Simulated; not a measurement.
Molecular dynamics of Si$_{2}$NH$_{9}$O (part 1 of 3)

- system: Si$_{2}$NH$_{9}$O
- method: RKS PBE-D4/def2-mTZVP

It belongs to a series of runs on one base structure; here: dynamics from the highest image of the converged band. Figures and captions count atoms from 1; the log counts them from 0 in places.

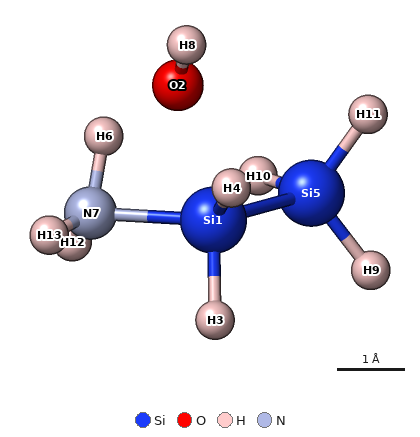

*The structure as given in the input (ball-and-stick view, seen at a tilt; atoms are numbered from 1 in the order of the input).*

Key numbers

```tsv
quantity	value
outcome	finished
mean temperature over the second half	465 K
trajectory	200 steps, 100 fs
ensemble	nve
temperature in the input	100.0 K
time step	0.5 fs
potential energy (last step)	−19428.1326 eV
mean-field energy (last step)	−19427.8930 eV
largest force (length of the vector) (last step)	2.614 eV/Å
hardware	4 threads of Arm Neoverse N1, 16 GiB of memory available, shared host
wall time	6.6 min (CPU time 25 min)
peak memory	0.16 GiB
```

Remarks

So short a trajectory is not equilibrated.

Input file
```yaml
crystal:
  periodic: [false, false, false]
  atoms:
    - { symbol: Si, position_ang: [-0.430325, 0.687475, -0.253999] }
    - { symbol: O, position_ang: [1.108036, 0.085537, 1.158203] }
    - { symbol: H, position_ang: [-1.237823, 1.035914, -1.507623] }
    - { symbol: H, position_ang: [-0.526501, 1.98182, 0.496521] }
    - { symbol: Si, position_ang: [-1.35617, -1.293566, 0.577062] }
    - { symbol: H, position_ang: [1.677202, 0.3489, -0.052289] }
    - { symbol: "N", position_ang: [1.252128, 0.543768, -1.138602] }
    - { symbol: H, position_ang: [1.246136, 0.754113, 1.853293] }
    - { symbol: H, position_ang: [-2.69526, -1.620219, -0.023775] }
    - { symbol: H, position_ang: [-0.428753, -2.421687, 0.228093] }
    - { symbol: H, position_ang: [-1.509146, -1.234989, 2.06401] }
    - { symbol: H, position_ang: [1.340498, -0.255482, -1.773221] }
    - { symbol: H, position_ang: [1.560078, 1.388513, -1.627673] }
basis:
  gaussian: { orbitals: def2-mTZVP }
hamiltonian:
  xc: pbe
  dispersion: d4
md:
  timestep: 0.5
  n_steps: 200
  ensemble: nve
  temperature: 100.0
  initial_velocities: maxwell_boltzmann
  seed: 11365
```

Run as:
```bash
dft run input.yaml --threads 4 --pin off --max-ram 5120MiB --backend cpu --events-out ev --progress --plain --runs-dir out
```

What the program printed
```
Engine: dft, aarch64-unknown-linux-gnu
Functional definition: PBE
  parameter kappa = 0.804
  parameter beta = 0.06672455060314922
  exchange = pbe_x(kappa = kappa, mu = beta*pi^2/3)
  correlation = pbe_c(beta = beta)
1114 factors; their error is unknown
mean field evaluation 1: about -19414.9512 eV, gradient 8.3e1 eV
mean field evaluation 2: about -19313.0216 eV, gradient 2.0e2 eV
mean field evaluation 4: about -19426.6348 eV, gradient 1.9e1 eV
mean field evaluation 8: about -19427.3788 eV, gradient 3.2e-1 eV
mean field evaluation 16: about -19427.3549 eV, gradient 8.0e-4 eV
mean field -19427.35493145 eV, -713.9421253967 hartree, gradient 4.9e-5 eV, S^2 0.000000; 0 other end points of the search recorded, 0 dependent functions left out
the calculation of the forces begins
reference -19427.35497787 eV, -713.9421271026 hartree; 26, 26 occupied and 88, 88 virtual orbitals, 1114 factors
md step     0: t =     0.00 fs  T =   100.0 K  F+E_penalty+E_count = -19427.62557277 eV  E_kin = 0.142186 eV  conserved = -19427.48338677 eV  (28 SCF iters)
these checks for a lower state are left out or cut short: starts, cluster_reference, orbital_swaps, neighbouring_geometries, increment
1114 factors; their error is unknown
mean field -19427.35139347 eV, -713.9419953784 hartree, gradient 1.2e-5 eV, S^2 0.000000; 0 other end points of the search recorded, 0 dependent functions left out
the calculation of the forces begins
reference -19427.35143992 eV, -713.9419970854 hartree; 26, 26 occupied and 88, 88 virtual orbitals, 1114 factors
md step     1: t =     0.50 fs  T =    97.5 K  F+E_penalty+E_count = -19427.62188800 eV  E_kin = 0.138566 eV  conserved = -19427.48332213 eV  (30 SCF iters)
[... from here on the SCF iterations and repeated set-up lines of each step are left out, up to the last step ...]
md step     2: t =     1.00 fs  T =    90.6 K  F+E_penalty+E_count = -19427.61194679 eV  E_kin = 0.128781 eV  conserved = -19427.48316596 eV  (30 SCF iters)
md step     3: t =     1.50 fs  T =    81.0 K  F+E_penalty+E_count = -19427.59818458 eV  E_kin = 0.115211 eV  conserved = -19427.48297312 eV  (31 SCF iters)
md step     4: t =     2.00 fs  T =    70.9 K  F+E_penalty+E_count = -19427.58363787 eV  E_kin = 0.100840 eV  conserved = -19427.48279831 eV  (30 SCF iters)
md step     5: t =     2.50 fs  T =    62.2 K  F+E_penalty+E_count = -19427.57107374 eV  E_kin = 0.088391 eV  conserved = -19427.48268305 eV  (31 SCF iters)
md step     6: t =     3.00 fs  T =    56.0 K  F+E_penalty+E_count = -19427.56231980 eV  E_kin = 0.079670 eV  conserved = -19427.48264993 eV  (30 SCF iters)
md step     7: t =     3.50 fs  T =    52.9 K  F+E_penalty+E_count = -19427.55789958 eV  E_kin = 0.075199 eV  conserved = -19427.48270029 eV  (31 SCF iters)
md step     8: t =     4.00 fs  T =    52.2 K  F+E_penalty+E_count = -19427.55701610 eV  E_kin = 0.074202 eV  conserved = -19427.48281361 eV  (31 SCF iters)
md step     9: t =     4.50 fs  T =    52.7 K  F+E_penalty+E_count = -19427.55789181 eV  E_kin = 0.074943 eV  conserved = -19427.48294916 eV  (31 SCF iters)
md step    10: t =     5.00 fs  T =    53.0 K  F+E_penalty+E_count = -19427.55842492 eV  E_kin = 0.075371 eV  conserved = -19427.48305415 eV  (31 SCF iters)
md step    11: t =     5.50 fs  T =    52.0 K  F+E_penalty+E_count = -19427.55702044 eV  E_kin = 0.073939 eV  conserved = -19427.48308106 eV  (30 SCF iters)
md step    12: t =     6.00 fs  T =    49.4 K  F+E_penalty+E_count = -19427.55331286 eV  E_kin = 0.070300 eV  conserved = -19427.48301267 eV  (30 SCF iters)
md step    13: t =     6.50 fs  T =    46.1 K  F+E_penalty+E_count = -19427.54839981 eV  E_kin = 0.065518 eV  conserved = -19427.48288152 eV  (31 SCF iters)
md step    14: t =     7.00 fs  T =    43.3 K  F+E_penalty+E_count = -19427.54431429 eV  E_kin = 0.061551 eV  conserved = -19427.48276336 eV  (31 SCF iters)
md step    15: t =     7.50 fs  T =    42.3 K  F+E_penalty+E_count = -19427.54286284 eV  E_kin = 0.060127 eV  conserved = -19427.48273576 eV  (31 SCF iters)
md step    16: t =     8.00 fs  T =    43.3 K  F+E_penalty+E_count = -19427.54445685 eV  E_kin = 0.061631 eV  conserved = -19427.48282597 eV  (31 SCF iters)
md step    17: t =     8.50 fs  T =    45.5 K  F+E_penalty+E_count = -19427.54770698 eV  E_kin = 0.064717 eV  conserved = -19427.48298967 eV  (31 SCF iters)
md step    18: t =     9.00 fs  T =    47.1 K  F+E_penalty+E_count = -19427.55008737 eV  E_kin = 0.066947 eV  conserved = -19427.48314059 eV  (30 SCF iters)
md step    19: t =     9.50 fs  T =    46.4 K  F+E_penalty+E_count = -19427.54924089 eV  E_kin = 0.066037 eV  conserved = -19427.48320385 eV  (29 SCF iters)
md step    20: t =    10.00 fs  T =    42.9 K  F+E_penalty+E_count = -19427.54413371 eV  E_kin = 0.060981 eV  conserved = -19427.48315289 eV  (30 SCF iters)
md step    21: t =    10.50 fs  T =    36.9 K  F+E_penalty+E_count = -19427.53549751 eV  E_kin = 0.052487 eV  conserved = -19427.48301080 eV  (30 SCF iters)
md step    22: t =    11.00 fs  T =    30.0 K  F+E_penalty+E_count = -19427.52550428 eV  E_kin = 0.042675 eV  conserved = -19427.48282956 eV  (30 SCF iters)
md step    23: t =    11.50 fs  T =    24.1 K  F+E_penalty+E_count = -19427.51697021 eV  E_kin = 0.034304 eV  conserved = -19427.48266613 eV  (30 SCF iters)
md step    24: t =    12.00 fs  T =    21.0 K  F+E_penalty+E_count = -19427.51245667 eV  E_kin = 0.029891 eV  conserved = -19427.48256611 eV  (24 SCF iters)
md step    25: t =    12.50 fs  T =    21.8 K  F+E_penalty+E_count = -19427.51353822 eV  E_kin = 0.030982 eV  conserved = -19427.48255572 eV  (24 SCF iters)
md step    26: t =    13.00 fs  T =    26.5 K  F+E_penalty+E_count = -19427.52038016 eV  E_kin = 0.037742 eV  conserved = -19427.48263782 eV  (24 SCF iters)
md step    27: t =    13.50 fs  T =    34.4 K  F+E_penalty+E_count = -19427.53168752 eV  E_kin = 0.048895 eV  conserved = -19427.48279265 eV  (30 SCF iters)
md step    28: t =    14.00 fs  T =    43.6 K  F+E_penalty+E_count = -19427.54502946 eV  E_kin = 0.062051 eV  conserved = -19427.48297860 eV  (30 SCF iters)
md step    29: t =    14.50 fs  T =    52.3 K  F+E_penalty+E_count = -19427.55750469 eV  E_kin = 0.074365 eV  conserved = -19427.48313992 eV  (31 SCF iters)
md step    30: t =    15.00 fs  T =    58.7 K  F+E_penalty+E_count = -19427.56662219 eV  E_kin = 0.083401 eV  conserved = -19427.48322142 eV  (31 SCF iters)
md step    31: t =    15.50 fs  T =    61.9 K  F+E_penalty+E_count = -19427.57115148 eV  E_kin = 0.087960 eV  conserved = -19427.48319147 eV  (29 SCF iters)
md step    32: t =    16.00 fs  T =    62.3 K  F+E_penalty+E_count = -19427.57158446 eV  E_kin = 0.088520 eV  conserved = -19427.48306465 eV  (30 SCF iters)
md step    33: t =    16.50 fs  T =    61.2 K  F+E_penalty+E_count = -19427.56988375 eV  E_kin = 0.086979 eV  conserved = -19427.48290498 eV  (31 SCF iters)
md step    34: t =    17.00 fs  T =    60.3 K  F+E_penalty+E_count = -19427.56849237 eV  E_kin = 0.085695 eV  conserved = -19427.48279707 eV  (31 SCF iters)
md step    35: t =    17.50 fs  T =    60.7 K  F+E_penalty+E_count = -19427.56905502 eV  E_kin = 0.086259 eV  conserved = -19427.48279576 eV  (31 SCF iters)
md step    36: t =    18.00 fs  T =    62.4 K  F+E_penalty+E_count = -19427.57159749 eV  E_kin = 0.088706 eV  conserved = -19427.48289136 eV  (31 SCF iters)
md step    37: t =    18.50 fs  T =    64.5 K  F+E_penalty+E_count = -19427.57467028 eV  E_kin = 0.091651 eV  conserved = -19427.48301939 eV  (31 SCF iters)
md step    38: t =    19.00 fs  T =    65.6 K  F+E_penalty+E_count = -19427.57631196 eV  E_kin = 0.093206 eV  conserved = -19427.48310589 eV  (31 SCF iters)
md step    39: t =    19.50 fs  T =    64.7 K  F+E_penalty+E_count = -19427.57517449 eV  E_kin = 0.092065 eV  conserved = -19427.48310923 eV  (30 SCF iters)
md step    40: t =    20.00 fs  T =    62.0 K  F+E_penalty+E_count = -19427.57117999 eV  E_kin = 0.088147 eV  conserved = -19427.48303303 eV  (31 SCF iters)
md step    41: t =    20.50 fs  T =    58.1 K  F+E_penalty+E_count = -19427.56549242 eV  E_kin = 0.082580 eV  conserved = -19427.48291280 eV  (31 SCF iters)
md step    42: t =    21.00 fs  T =    54.3 K  F+E_penalty+E_count = -19427.55998256 eV  E_kin = 0.077188 eV  conserved = -19427.48279439 eV  (31 SCF iters)
md step    43: t =    21.50 fs  T =    51.9 K  F+E_penalty+E_count = -19427.55651157 eV  E_kin = 0.073795 eV  conserved = -19427.48271701 eV  (31 SCF iters)
md step    44: t =    22.00 fs  T =    51.8 K  F+E_penalty+E_count = -19427.55630179 eV  E_kin = 0.073597 eV  conserved = -19427.48270489 eV  (31 SCF iters)
md step    45: t =    22.50 fs  T =    54.0 K  F+E_penalty+E_count = -19427.55954122 eV  E_kin = 0.076777 eV  conserved = -19427.48276446 eV  (31 SCF iters)
md step    46: t =    23.00 fs  T =    57.9 K  F+E_penalty+E_count = -19427.56527849 eV  E_kin = 0.082395 eV  conserved = -19427.48288379 eV  (31 SCF iters)
md step    47: t =    23.50 fs  T =    62.3 K  F+E_penalty+E_count = -19427.57162285 eV  E_kin = 0.088590 eV  conserved = -19427.48303236 eV  (31 SCF iters)
md step    48: t =    24.00 fs  T =    65.5 K  F+E_penalty+E_count = -19427.57624308 eV  E_kin = 0.093079 eV  conserved = -19427.48316422 eV  (31 SCF iters)
md step    49: t =    24.50 fs  T =    66.0 K  F+E_penalty+E_count = -19427.57710590 eV  E_kin = 0.093879 eV  conserved = -19427.48322737 eV  (30 SCF iters)
md step    50: t =    25.00 fs  T =    63.4 K  F+E_penalty+E_count = -19427.57328809 eV  E_kin = 0.090105 eV  conserved = -19427.48318328 eV  (31 SCF iters)
md step    51: t =    25.50 fs  T =    58.0 K  F+E_penalty+E_count = -19427.56555057 eV  E_kin = 0.082518 eV  conserved = -19427.48303217 eV  (30 SCF iters)
md step    52: t =    26.00 fs  T =    51.7 K  F+E_penalty+E_count = -19427.55629846 eV  E_kin = 0.073471 eV  conserved = -19427.48282740 eV  (30 SCF iters)
md step    53: t =    26.50 fs  T =    46.5 K  F+E_penalty+E_count = -19427.54873619 eV  E_kin = 0.066078 eV  conserved = -19427.48265846 eV  (31 SCF iters)
md step    54: t =    27.00 fs  T =    44.2 K  F+E_penalty+E_count = -19427.54549472 eV  E_kin = 0.062892 eV  conserved = -19427.48260266 eV  (31 SCF iters)
md step    55: t =    27.50 fs  T =    45.6 K  F+E_penalty+E_count = -19427.54746305 eV  E_kin = 0.064787 eV  conserved = -19427.48267592 eV  (31 SCF iters)
md step    56: t =    28.00 fs  T =    49.7 K  F+E_penalty+E_count = -19427.55354314 eV  E_kin = 0.070718 eV  conserved = -19427.48282469 eV  (31 SCF iters)
md step    57: t =    28.50 fs  T =    55.2 K  F+E_penalty+E_count = -19427.56144813 eV  E_kin = 0.078483 eV  conserved = -19427.48296480 eV  (31 SCF iters)
md step    58: t =    29.00 fs  T =    60.4 K  F+E_penalty+E_count = -19427.56897978 eV  E_kin = 0.085947 eV  conserved = -19427.48303251 eV  (30 SCF iters)
md step    59: t =    29.50 fs  T =    64.7 K  F+E_penalty+E_count = -19427.57502749 eV  E_kin = 0.092017 eV  conserved = -19427.48301051 eV  (30 SCF iters)
md step    60: t =    30.00 fs  T =    68.2 K  F+E_penalty+E_count = -19427.57987579 eV  E_kin = 0.096954 eV  conserved = -19427.48292225 eV  (31 SCF iters)
md step    61: t =    30.50 fs  T =    71.8 K  F+E_penalty+E_count = -19427.58487475 eV  E_kin = 0.102063 eV  conserved = -19427.48281146 eV  (30 SCF iters)
md step    62: t =    31.00 fs  T =    76.7 K  F+E_penalty+E_count = -19427.59177425 eV  E_kin = 0.109051 eV  conserved = -19427.48272285 eV  (30 SCF iters)
md step    63: t =    31.50 fs  T =    83.9 K  F+E_penalty+E_count = -19427.60202145 eV  E_kin = 0.119330 eV  conserved = -19427.48269124 eV  (30 SCF iters)
md step    64: t =    32.00 fs  T =    93.9 K  F+E_penalty+E_count = -19427.61620685 eV  E_kin = 0.133470 eV  conserved = -19427.48273683 eV  (30 SCF iters)
md step    65: t =    32.50 fs  T =   106.1 K  F+E_penalty+E_count = -19427.63374872 eV  E_kin = 0.150886 eV  conserved = -19427.48286298 eV  (30 SCF iters)
md step    66: t =    33.00 fs  T =   119.4 K  F+E_penalty+E_count = -19427.65286279 eV  E_kin = 0.169810 eV  conserved = -19427.48305251 eV  (30 SCF iters)
md step    67: t =    33.50 fs  T =   131.9 K  F+E_penalty+E_count = -19427.67086383 eV  E_kin = 0.187599 eV  conserved = -19427.48326469 eV  (29 SCF iters)
md step    68: t =    34.00 fs  T =   141.6 K  F+E_penalty+E_count = -19427.68483129 eV  E_kin = 0.201394 eV  conserved = -19427.48343702 eV  (30 SCF iters)
md step    69: t =    34.50 fs  T =   147.1 K  F+E_penalty+E_count = -19427.69258847 eV  E_kin = 0.209091 eV  conserved = -19427.48349724 eV  (30 SCF iters)
md step    70: t =    35.00 fs  T =   148.0 K  F+E_penalty+E_count = -19427.69377178 eV  E_kin = 0.210379 eV  conserved = -19427.48339289 eV  (29 SCF iters)
md step    71: t =    35.50 fs  T =   145.9 K  F+E_penalty+E_count = -19427.69053469 eV  E_kin = 0.207404 eV  conserved = -19427.48313070 eV  (30 SCF iters)
md step    72: t =    36.00 fs  T =   143.8 K  F+E_penalty+E_count = -19427.68732224 eV  E_kin = 0.204521 eV  conserved = -19427.48280095 eV  (31 SCF iters)
md step    73: t =    36.50 fs  T =   145.5 K  F+E_penalty+E_count = -19427.68940485 eV  E_kin = 0.206847 eV  conserved = -19427.48255741 eV  (30 SCF iters)
md step    74: t =    37.00 fs  T =   153.3 K  F+E_penalty+E_count = -19427.70053913 eV  E_kin = 0.217998 eV  conserved = -19427.48254143 eV  (31 SCF iters)
md step    75: t =    37.50 fs  T =   167.5 K  F+E_penalty+E_count = -19427.72090357 eV  E_kin = 0.238114 eV  conserved = -19427.48278933 eV  (31 SCF iters)
md step    76: t =    38.00 fs  T =   185.3 K  F+E_penalty+E_count = -19427.74663403 eV  E_kin = 0.263437 eV  conserved = -19427.48319706 eV  (30 SCF iters)
md step    77: t =    38.50 fs  T =   202.4 K  F+E_penalty+E_count = -19427.77142806 eV  E_kin = 0.287848 eV  conserved = -19427.48358018 eV  (31 SCF iters)
md step    78: t =    39.00 fs  T =   214.9 K  F+E_penalty+E_count = -19427.78933080 eV  E_kin = 0.305549 eV  conserved = -19427.48378206 eV  (30 SCF iters)
md step    79: t =    39.50 fs  T =   220.4 K  F+E_penalty+E_count = -19427.79712728 eV  E_kin = 0.313381 eV  conserved = -19427.48374615 eV  (29 SCF iters)
md step    80: t =    40.00 fs  T =   219.3 K  F+E_penalty+E_count = -19427.79526114 eV  E_kin = 0.311746 eV  conserved = -19427.48351490 eV  (30 SCF iters)
md step    81: t =    40.50 fs  T =   213.8 K  F+E_penalty+E_count = -19427.78724431 eV  E_kin = 0.304060 eV  conserved = -19427.48318414 eV  (30 SCF iters)
md step    82: t =    41.00 fs  T =   207.7 K  F+E_penalty+E_count = -19427.77820854 eV  E_kin = 0.295354 eV  conserved = -19427.48285481 eV  (31 SCF iters)
md step    83: t =    41.50 fs  T =   204.5 K  F+E_penalty+E_count = -19427.77332234 eV  E_kin = 0.290717 eV  conserved = -19427.48260569 eV  (31 SCF iters)
md step    84: t =    42.00 fs  T =   206.8 K  F+E_penalty+E_count = -19427.77652172 eV  E_kin = 0.294037 eV  conserved = -19427.48248474 eV  (30 SCF iters)
md step    85: t =    42.50 fs  T =   216.1 K  F+E_penalty+E_count = -19427.78972065 eV  E_kin = 0.307211 eV  conserved = -19427.48250990 eV  (31 SCF iters)
md step    86: t =    43.00 fs  T =   232.0 K  F+E_penalty+E_count = -19427.81250674 eV  E_kin = 0.329833 eV  conserved = -19427.48267406 eV  (31 SCF iters)
md step    87: t =    43.50 fs  T =   252.7 K  F+E_penalty+E_count = -19427.84226578 eV  E_kin = 0.359317 eV  conserved = -19427.48294850 eV  (30 SCF iters)
md step    88: t =    44.00 fs  T =   275.3 K  F+E_penalty+E_count = -19427.87467423 eV  E_kin = 0.391388 eV  conserved = -19427.48328597 eV  (30 SCF iters)
md step    89: t =    44.50 fs  T =   296.0 K  F+E_penalty+E_count = -19427.90450402 eV  E_kin = 0.420882 eV  conserved = -19427.48362215 eV  (30 SCF iters)
md step    90: t =    45.00 fs  T =   311.4 K  F+E_penalty+E_count = -19427.92670885 eV  E_kin = 0.442836 eV  conserved = -19427.48387257 eV  (31 SCF iters)
md step    91: t =    45.50 fs  T =   319.2 K  F+E_penalty+E_count = -19427.93780156 eV  E_kin = 0.453868 eV  conserved = -19427.48393371 eV  (30 SCF iters)
```
